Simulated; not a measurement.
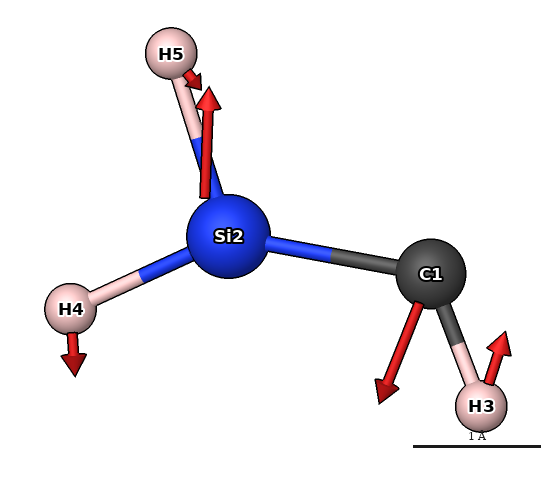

Arrows show the forces on the atoms, 0.3 Å of arrow for 1 eV/Å; forces under a tenth of the largest aren't drawn. State: neutral, doublet. Level of theory: PBE0-D4/def2-TZVPP.

List the force components in the frame of the picture (x right, y up, z towards the viewer), in eV/Å.

```tsv
atom	Fx	Fy	Fz
C1	−1.08	−2.70	−0.64
Si2	0.11	2.98	0.63
H3	0.46	1.43	0.24
H4	0.08	−1.20	−0.18
H5	0.42	−0.51	−0.05
```

The PBE0-D4/def2-TZVPP run behind this (5 atoms in its input) took 1.4 s on 4 threads (processor not recorded). The program was a development build.
